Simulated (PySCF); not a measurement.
# NMR shielding calculation of C$_{6}$H$_{6}$FGaS

System: C$_{6}$H$_{6}$FGaS, SMILES C=Cc1s[c]([GaH2])cc1F.
Method: GIAO PBE0/6-31G* NMR shielding, non-relativistic, gas phase (PySCF 2.14.0).

The geometry comes from this level: GFN2-xTB. Figures and captions count atoms from 1; the log counts them from 0 in places.

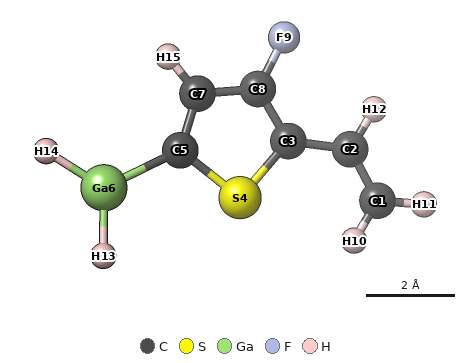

Figure 1. The input geometry (ball-and-stick view, seen at a tilt; atoms are numbered from 1 in the order of the input). Sticks mark near contacts. Bond lengths as drawn: C–C 1.33 to 1.44 Å, C–F 1.34 Å, C–Ga 1.99 Å, C–H 1.08 Å, C–S 1.73 to 1.74 Å and Ga–H 1.57 Å.

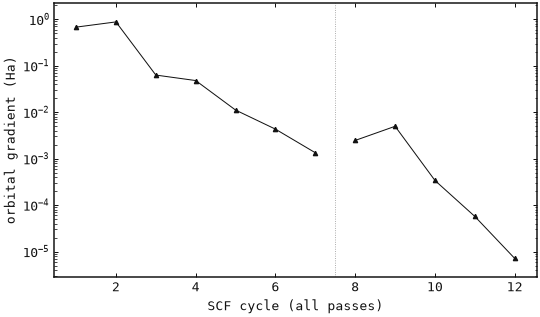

Figure 2. Convergence of the self-consistent field: orbital gradient against the SCF cycle. The dotted line marks the change from a coarse to the final integration grid. The first 7 cycles use a coarse grid, the final grid takes over at cycle 8, and the field converges after 12 cycles in all.

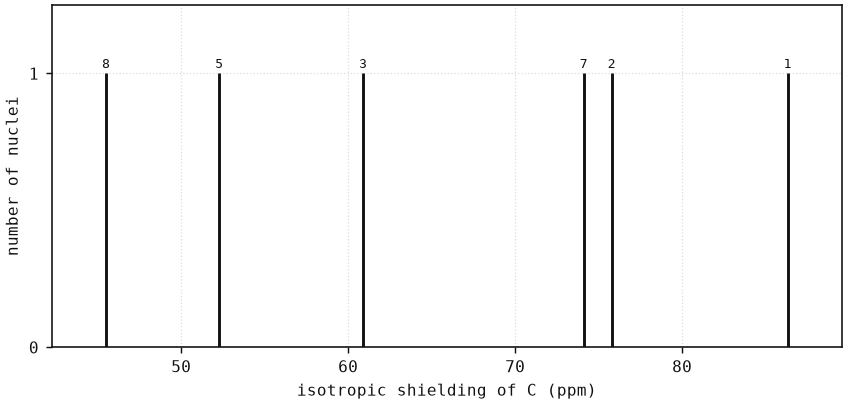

Figure 3. Isotropic shieldings of the carbon nuclei in this fixed geometry, labelled by atom number; shielding grows to the right, so chemical shift grows to the left. The least shielded is C8 (45.5 ppm), the most shielded C1 (86.3 ppm).

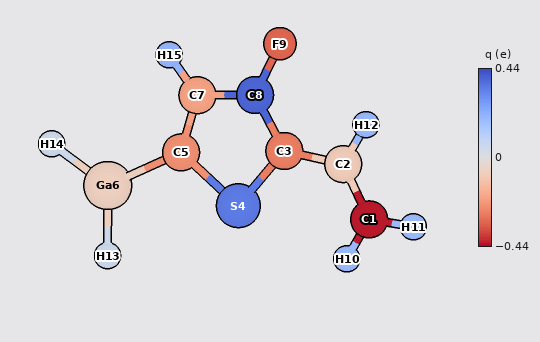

Figure 4. Mulliken charges, as the colour of each atom (ball-and-stick view, seen at a tilt; atoms are numbered from 1 in the order of the input). By element: C −0.42 to +0.39, S +0.34, Ga −0.07, F −0.32 and H +0.05 to +0.20 e.

The input that produced these results follows, with the program's output.

### The input
```
{"job": {"xc": "PBE0", "basis": "6-31G*", "kind": "nmr", "pop": true}, "charge": 0, "multiplicity": 1}
C     -2.825470     1.232370     0.609098
C     -2.287631     0.035186     0.399683
C     -0.894674    -0.197930     0.129314
S      0.295502     1.060002     0.030048
C      1.582262    -0.066563    -0.294959
Ga     3.387594     0.733460    -0.524155
C      1.100176    -1.350044    -0.322116
C     -0.282690    -1.411002    -0.084988
F     -0.961327    -2.572076    -0.067188
H     -2.225844     2.127349     0.585282
H     -3.874895     1.351443     0.809771
H     -2.894904    -0.860644     0.425470
H      3.507063     2.291414    -0.416963
H      4.658046    -0.145865    -0.794616
H      1.712378    -2.219109    -0.505592
```

The first line tells a small driver script what to run in PySCF; the rest is the geometry in Å.

Run as:
```bash
OMP_NUM_THREADS=1 python <driver script> task.json out
```

### Output
```
coarse grid: 64944 points
cycle   1  E = -2653.9386468411  dE =  9.986e-01  |g| = 6.781e-01  |ddm| = 4.245e+00
cycle   2  E = -2653.8945248371  dE =  4.412e-02  |g| = 8.783e-01  |ddm| = 1.233e+00
cycle   3  E = -2654.0154519968  dE = -1.209e-01  |g| = 6.300e-02  |ddm| = 7.307e-01
cycle   4  E = -2654.0159043670  dE = -4.524e-04  |g| = 4.798e-02  |ddm| = 1.055e-01
cycle   5  E = -2654.0164455593  dE = -5.412e-04  |g| = 1.111e-02  |ddm| = 5.636e-02
cycle   6  E = -2654.0164753514  dE = -2.979e-05  |g| = 4.314e-03  |ddm| = 1.664e-02
cycle   7  E = -2654.0164795876  dE = -4.236e-06  |g| = 1.338e-03  |ddm| = 5.247e-03
final grid: 136120 points
cycle   8  E = -2654.0165528835  dE =  1.223e-06  |g| = 2.466e-03  |ddm| = 4.230e-03
cycle   9  E = -2654.0165474670  dE =  5.417e-06  |g| = 4.970e-03  |ddm| = 8.190e-03
cycle  10  E = -2654.0165545836  dE = -7.117e-06  |g| = 3.384e-04  |ddm| = 5.596e-03
cycle  11  E = -2654.0165546065  dE = -2.282e-08  |g| = 5.692e-05  |ddm| = 3.167e-04
cycle  12  E = -2654.0165546074  dE = -9.159e-10  |g| = 7.097e-06  |ddm| = 6.825e-05
converged SCF energy = -2654.0165546074

GIAO shielding tensors (ppm)
atom      isotropic    diamagn.    paramagn.     s11        s22        s33       span
  0 C       86.322     258.934    -172.612     -5.962     92.131    172.795    178.757
  1 C       75.784     252.667    -176.883    -27.839     79.354    175.836    203.674
  2 C       60.894     265.108    -204.214     18.582     23.880    140.221    121.639
  3 S      352.889    1062.526    -709.637    210.573    395.946    452.148    241.575
  4 C       52.278     255.191    -202.913    -35.260     18.264    173.831    209.090
  5 Ga    1473.120    2641.409   -1168.289   1358.097   1497.716   1563.548    205.451
  6 C       74.111     258.909    -184.798      9.460     59.767    153.104    143.644
  7 C       45.500     250.622    -205.122     -2.196     56.190     82.507     84.704
  8 F      324.287     471.813    -147.526    219.345    318.681    434.835    215.490
  9 H       26.534      33.621      -7.087     23.474     24.580     31.548      8.074
 10 H       27.177      28.025      -0.849     25.375     25.556     30.599      5.224
 11 H       25.447      28.904      -3.457     22.350     24.795     29.197      6.848
 12 H       25.341      28.316      -2.975     20.123     20.659     35.241     15.118
 13 H       25.149      27.356      -2.207     19.583     20.259     35.604     16.020
 14 H       25.288      29.316      -4.028     21.446     26.059     28.358      6.912
```

### Results in brief

```csv
quantity,value
outcome,converged
total energy,−2654.016555 hartree
HOMO,−6.28 eV
LUMO,−2.04 eV
dipole moment,0.19 D
"isotropic shielding, C",45.5 to 86.3 ppm
"isotropic shielding, S",352.9 ppm
"isotropic shielding, Ga",1473.1 ppm
"isotropic shielding, F",324.3 ppm
"isotropic shielding, H",25.1 to 27.2 ppm
hardware,"1 CPU thread, shared host"
wall time,52 s
peak memory,0.84 GiB
```

Spin–orbit coupling is left out, which matters for the heavy atoms.

Hardware used: one thread of AMD EPYC. The machine was shared with other jobs.
